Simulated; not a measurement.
# The honeycomb AlN bilayer (AB) under a gate, part 4 of 4

How does the honeycomb AlN bilayer (AB) take up charge from its gate?

Plane-wave DFT, PBE-D3(BJ), built-in PAW.

So far. Step 11 (Gated layer, added electrons -10×10¹³ per cm²): Against the uncharged case this takes -8.29 V.

### 14. A changed input: kpoints.mp_grid.shift = [0.5, 0.5, 0.0]

Another changed input: it repeats the earlier run at 1 × 10¹³ added electrons per cm² with kpoints.mp_grid.shift to [0.5, 0.5, 0.0].

Contents of input.yaml:

```yaml
crystal:
  lattice:
    - [3.1339907617, 0.0, 0.0]
    - [-1.5669953808, 2.7141156149, 0.0]
    - [0.0, 0.0, 35.9339117793]
  atoms:
    - { symbol: "N", position: [0.6666666667, 0.3333333333, 0.4619591683] }
    - { symbol: Al, position: [0.3333333333, 0.6666666667, 0.462949008] }
    - { symbol: "N", position: [0.0, 0.0, 0.5380408317] }
    - { symbol: Al, position: [0.6666666667, 0.3333333333, 0.535832041] }
  periodic: [true, true, false]
  symmetry: { detect: true }
total_charge: -0.008506
kpoints:
  mp_grid: { grid: [54, 54, 1], shift: [0.5, 0.5, 0.0] }
  band_path:
    path: [[0, 0, 0], [0.5, 0, 0], [0.33333333, 0.33333333, 0], [0, 0, 0]]
    npoints: 16
hamiltonian:
  xc: pbe
  dispersion: d3bj
scf:
  occupations: { method: fermi_dirac, width: 0.02585 }
  convergence: { dr2_threshold: 1.0e-10 }
output:
  forces: true
  eigenvalues: true
  write_potential: true
  write_density: true
  volumetric_format: npy
external_charges:
  - { charge: 0, barrier: 10, axis: 3, height: 22.834, sigma: 0.25 }
  - { charge: 0.008506, axis: 3, height: 24.334, sigma: 0.5 }
```

Launch:

```console
$ dft run input.yaml --threads 4 --pin off --max-ram 8192MiB --backend cpu --events-out ev --progress --plain --runs-dir out
```

Numbers of over 12 decimals in the logs are rounded to 6 here.

Output:

```text
Warning: crystal.symmetry: narrowed to the stabiliser of the k-point mesh — unitary ops 6 → 2; excluded 4 operations that carry a point of the 54×54×1 mesh (shift [0.5, 0.5, 0]) off the mesh (the run samples exactly the mesh kpoints.mp_grid names, as under crystal.symmetry.detect: false, and its converged state has the mesh's symmetry, not the crystal's; ε∞, the Born charges and the force constants of a linear response (`dielectric:` by the response, `phonons.method: dfpt`) are averaged over those of the crystal's operations that the state keeps within a tolerance, where `mesh_tensors`, `unaveraged_element` or `gamma_mean_max_change_ev_ang2` stands beside them; [rest of the remark cut]
[...]
Crystal: 4 atoms, lattice volume = 305.654 Å³
Basis set: ecut = 420 eV, 5917 PW (Γ), exchange–correlation on 48×48×486 points (8 copies of the dense FFT grid, shifted against one another)
Bands: 13, of which v1, the nominal top of the filled ones, is band 8 counted from 1 (7 counted from 0)
Symmetry: 2 space group operations
k-points: 756 of 2916 (time reversal used)
[...]
SCF iter   1: F=—  HF=-1853.740105 eV  |F-HF|=—  |Δ(HF+E_count)|=         —  Δρ=7.33e-2  dr2=2.18e1  ethr=3.10e-3  ⟨swp⟩=15.2  Hψ=124594  notcnv=0
[...]
SCF iter  14: F=-1847.226663 eV  HF=-1847.226663 eV  |F-HF|=2.59e-11  |Δ(HF+E_count)|=  7.96e-11  Δρ=3.74e-8  dr2=5.97e-12  ethr=1.00e-12  ⟨swp⟩=8.8  Hψ=70123  notcnv=0
SCF 1 converged in 14 iterations: F = -1847.226663 eV  dr2 = 5.97e-12
[...]
SCF converged after 14 iterations
[...]
Free energy (F): -1847.226663 eV
[...]
Internal energy: -1847.226370 eV  (E = F + TS)
E sigma→0 (E₀):  -1847.226517 eV
Entropy (-TS):   -0.000292 eV (-0.073 meV/atom)
Fermi energy:    -2.305974 eV
[...]
--- Forces (eV/Å), atoms and charges each counted from 1 ---
  atom   1  N     -0.00001970     0.00001137     0.03658434
  atom   2  Al     0.00001936    -0.00001118    -0.03931890
  atom   3  N     -0.00001755     0.00001013     0.06122625
  atom   4  Al     0.00001789    -0.00001033    -0.06571882
  external charge   1     0.00000000     0.00000000     0.00799868
  external charge   2     0.00000000     0.00000000    -0.00076897
  max |Σ_I F_I| component, the external charges' with the atoms': 2.58e-6 eV/Å
--- Band table (eV; the first three rows and the last of 756) ---
  k-point 0: bands = [... 4 lower, -6.4154, -6.1535, -5.7132, -5.7018, -2.3453, -0.5774, 0.0815, 0.5445, ... 1 higher]
  k-point 1: bands = [... 4 lower, -6.4232, -6.1283, -5.7560, -5.7084, -2.3047, -0.5589, 0.0998, 0.5650, ... 1 higher]
  k-point 2: bands = [... 4 lower, -6.4371, -6.1057, -5.8234, -5.7203, -2.2349, -0.5259, 0.1321, 0.6012, ... 1 higher]
  k-point 755: bands = [... 4 lower, -7.2038, -6.4164, -6.3948, -5.2173, -0.9805, 0.3816, 1.7412, 1.9980, ... 1 higher]
```

The job ended after 2.9 min (4 threads of Arm Neoverse V1, shared host; peak memory 3 GiB).

Numbers from this step:

```yaml
energy_at_zero_smearing: -1847.2265 eV
potential_beyond_the_upper_barrier_and_gate_less_the_barrier_from_the_fermi_level: 2.378 eV
```

Deep bands are left out, so band numbers here count from the lowest band kept and differ from the log's. The electronic bands at the labelled points (eV, zero at the Fermi level; # counts the bands kept):

| point | #3 | #4 | #5 | #6 | #7 | #8 | #9 | #10 |
| --- | --- | --- | --- | --- | --- | --- | --- | --- |
| Γ | -4.11 | -3.86 | -3.39 | -3.39 | -0.05 | 1.72 | 2.38 | 2.84 |
| M | -4.90 | -4.11 | -4.09 | -2.91 | 1.32 | 2.69 | 4.05 | 4.30 |
| K | -6.67 | -6.20 | -3.63 | -2.75 | 1.99 | 4.04 | 4.44 | 5.43 |
| Γ | -4.11 | -3.86 | -3.39 | -3.39 | -0.05 | 1.72 | 2.38 | 2.84 |

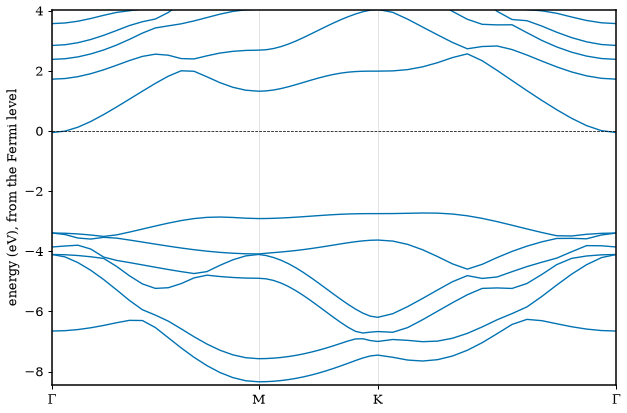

Electronic bands along the path.

Force by atom:

| atom | x (eV/Å) | y (eV/Å) | z (eV/Å) | size |
| --- | --- | --- | --- | --- |
| N1 | 0.0000 | 0.0000 | 0.0366 | 0.0366 |
| Al2 | 0.0000 | 0.0000 | -0.0393 | 0.0393 |
| N3 | 0.0000 | 0.0000 | 0.0612 | 0.0612 |
| Al4 | 0.0000 | 0.0000 | -0.0657 | 0.0657 |

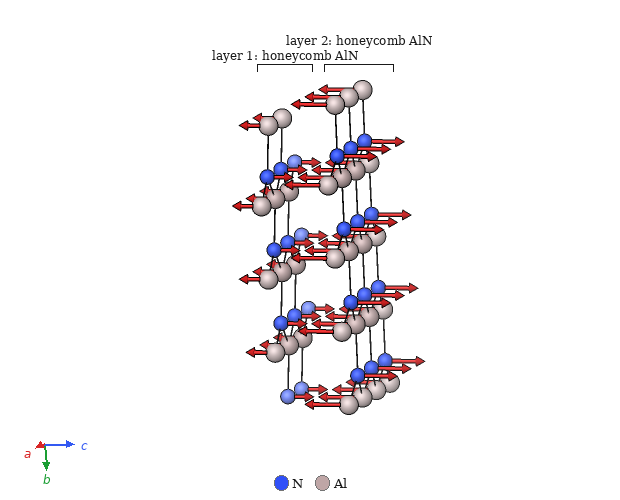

Force as arrows, the longest 0.0657 eV/Å. 2×3×1 cells are drawn. Some periodic images of atoms are drawn too.

| quantity | this run | earlier run | difference |
| --- | --- | --- | --- |
| potential beyond the upper barrier and gate, less the barrier, from the Fermi level (eV) | 2.378 | 2.379 | -4.6e-5 |

Nothing in the table moves by 0.01 in its unit. The run took 14 SCF cycles against 13.

### 15. Summary of results

- gap with uncharged gates: 2.66 eV
- gate voltage at 10×10¹³ holes per cm²: -8.29 V
- gate voltage at 10×10¹³ electrons per cm²: +7.90 V
- total capacitance near 8×10¹³ holes per cm²: 2.27 µF/cm²

**Reading.** Putting 10×10¹³ holes per cm² on the layer takes -8.29 V on the gate; how far the Fermi level moves against the bands is taken for single layers without spin and with an even electron count alone. Between the first holes and the first electrons the voltage runs over 3.99 V: the drop across the plates for that charge, plus the way of the Fermi level through the region of the 2.66 eV gap. The zero of the voltage lies where the smearing puts the uncharged Fermi level. Plates 5 Å apart would give 1.77 µF/cm² in vacuum; the computed total runs from 0.80 to 2.66 µF/cm². A value over that of the plates means that the screening charge has its centre outside the outer atoms; a low density of states works the other way. Few carriers sample few k-points, so the slopes at the lowest densities depend on the mesh and on the temperature. The gates are charged sheets behind model barriers, not atoms.

[Logs are printed without paths, hosts, clocks, repeated set-up lines and the standing remarks that a program may print on its own settings, such as how far it seeks lower states.]

[Hosts, paths, dates, database ids (printed as entryN), source tags and the programs' standing remarks are cut or masked in the printed files.]

[Maps of the electrostatic potential energy from the program leave out the sawtooth potential of an applied field or a dipole correction, so their vacuum need not be flat; planar profiles and work functions include it.]
